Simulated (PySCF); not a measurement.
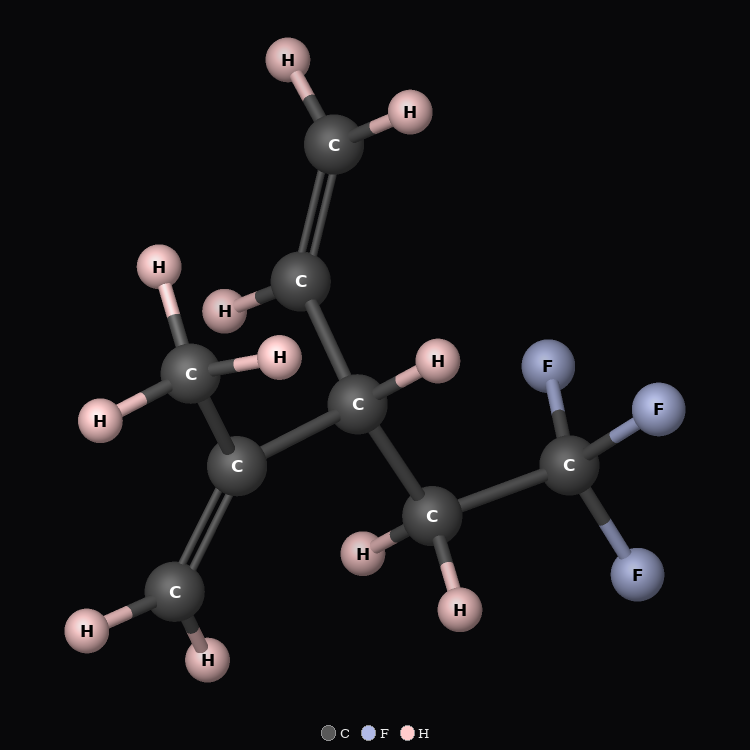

Ball-and-stick drawing of a structure. Multiple sticks mark multiple bonds (one Kekulé form).

> Give the formula.

C₈H₁₁F₃, 22 atoms: 8 carbon, 11 hydrogen and 3 fluorine.

> Count the bonded pairs by element.

11 C–H, 7 C–C, 3 C–F.

> Write the SMILES.

C=C[C@H](CC(F)(F)F)C(=C)C

The parts below concern this one geometry. Atoms keep their numbers from picture to picture. The computed structure is the end point of a PBE0-D3(BJ)/def2-SVP optimisation. No frequency run is at hand to confirm it as a minimum.

**Geometry**

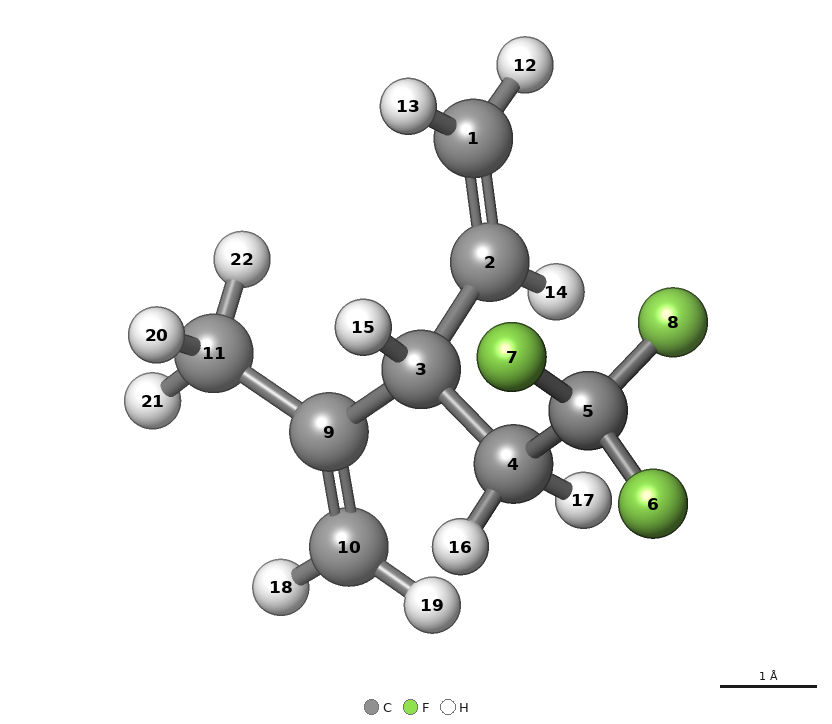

Numbered structure. No frequency run is at hand to confirm it as a minimum.

Give these bond angles: C1–C2–C3, C2–C3–H15, C3–C4–H16, C3–C9–C10, C3–C9–C11, C4–C5–F6, C4–C5–F7, F6–C5–F7, F6–C5–F8, F7–C5–F8, C9–C11–H22, C10–C9–C11.

```tsv
angle	degrees
C1–C2–C3	125.0
C2–C3–H15	107.7
C3–C4–H16	109.8
C3–C9–C10	123.3
C3–C9–C11	114.6
C4–C5–F6	110.4
C4–C5–F7	111.7
F6–C5–F7	107.2
F6–C5–F8	107.1
F7–C5–F8	107.2
C9–C11–H22	110.8
C10–C9–C11	122.0
```

**Electronic properties**

No frequency run is at hand to confirm it as a minimum. Level of theory: PBE0/pcSseg-1 in acetone (IEF-PCM) (PySCF 2.14.0).

What does the calculation give?

- dipole moment: 2.55 D
- HOMO energy (Kohn–Sham orbital): −7.28 eV
- LUMO energy (Kohn–Sham orbital): −0.17 eV
- HOMO–LUMO gap: 7.11 eV

**NMR shielding**

The questions are on isotropic NMR shieldings of the F atoms. No frequency run is at hand to confirm it as a minimum. Method: GIAO PBE0/pcSseg-1 NMR shielding, non-relativistic, IEF-PCM dichloromethane (PySCF 2.14.0).

Give the isotropic NMR shieldings of the F atoms atom by atom.

```json
{"atom": "F6", "σ (ppm)": "253.0"}
{"atom": "F7", "σ (ppm)": "265.2"}
{"atom": "F8", "σ (ppm)": "255.3"}
```

**Charges**

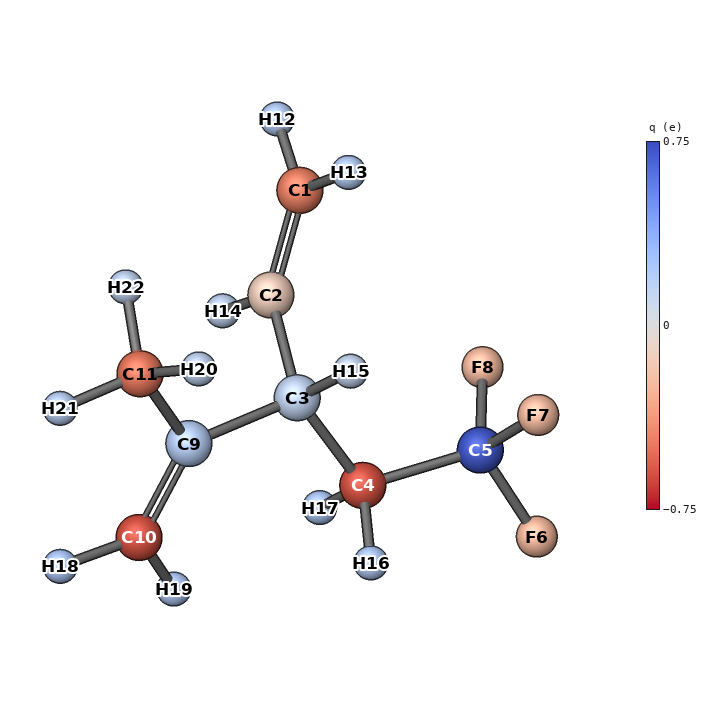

Atoms are coloured by their ESP-fitted charges. No frequency run is at hand to confirm it as a minimum. Level of theory: PBE0/pcSseg-1 in acetone (IEF-PCM) (PySCF 2.14.0).

List the ESP-fitted charges.

```tsv
atom	value (e)
C1	−0.46
C2	−0.13
C3	0.13
C4	−0.60
C5	0.70
F6	−0.23
F7	−0.23
F8	−0.22
C9	0.18
C10	−0.60
C11	−0.48
H12	0.19
H13	0.19
H14	0.15
H15	0.11
H16	0.20
H17	0.22
H18	0.22
H19	0.21
H20	0.14
H21	0.16
H22	0.14
```

**Bond orders**

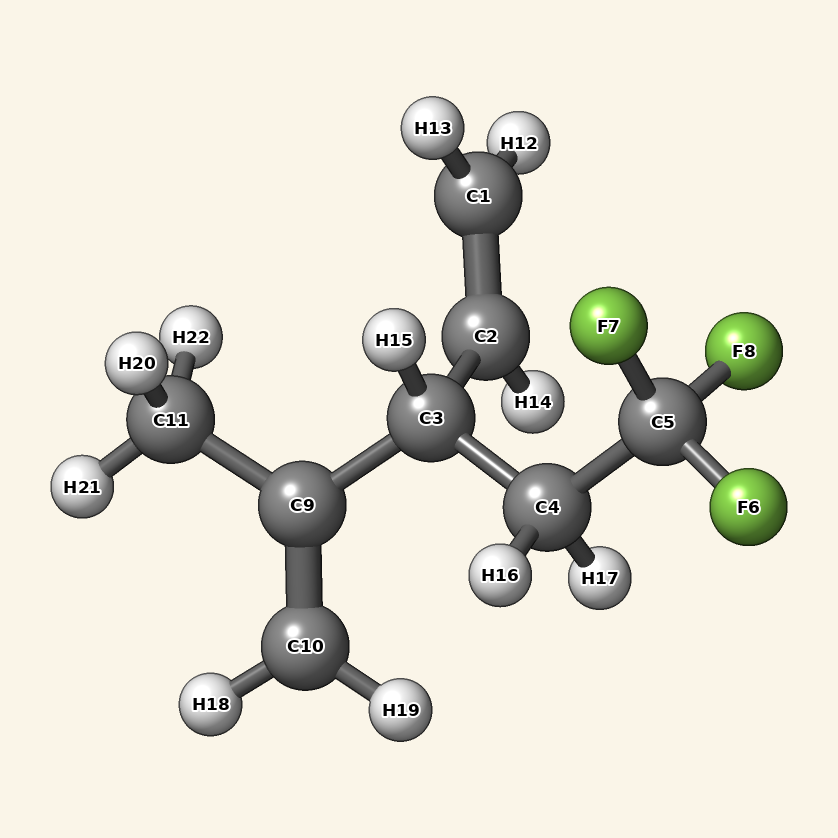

The thickness of each stick grows with its Mayer bond order. No frequency run is at hand to confirm it as a minimum. Method: PBE0/pcSseg-1 in acetone (IEF-PCM) (PySCF 2.14.0).

List the Mayer bond orders of C1–C2, C2–C3, C3–C4, C3–C9, C4–C5, C5–F6, C5–F7, C5–F8, C9–C10, C9–C11 (bonds between heavy atoms, one of each equivalent set).

```json
{"bond": "C1–C2", "Mayer order": "1.97", "length (Å)": "1.332"}
{"bond": "C2–C3", "Mayer order": "0.96", "length (Å)": "1.507"}
{"bond": "C3–C4", "Mayer order": "1.02", "length (Å)": "1.526"}
{"bond": "C3–C9", "Mayer order": "0.99", "length (Å)": "1.520"}
{"bond": "C4–C5", "Mayer order": "1.04", "length (Å)": "1.507"}
{"bond": "C5–F6", "Mayer order": "0.99", "length (Å)": "1.339"}
{"bond": "C5–F7", "Mayer order": "0.99", "length (Å)": "1.340"}
{"bond": "C5–F8", "Mayer order": "1.00", "length (Å)": "1.336"}
{"bond": "C9–C10", "Mayer order": "1.98", "length (Å)": "1.338"}
{"bond": "C9–C11", "Mayer order": "1.06", "length (Å)": "1.499"}
```

Wall-clock times with 22 atoms in the input: PBE0/pcSseg-1 NMR shielding (2 runs), 74 to 94 s each; PBE0-D3(BJ)/def2-SVP geometry optimisation, 7.8 min. They ran on one thread (processor not recorded). The times give a sense of scale, and aren't a controlled comparison.
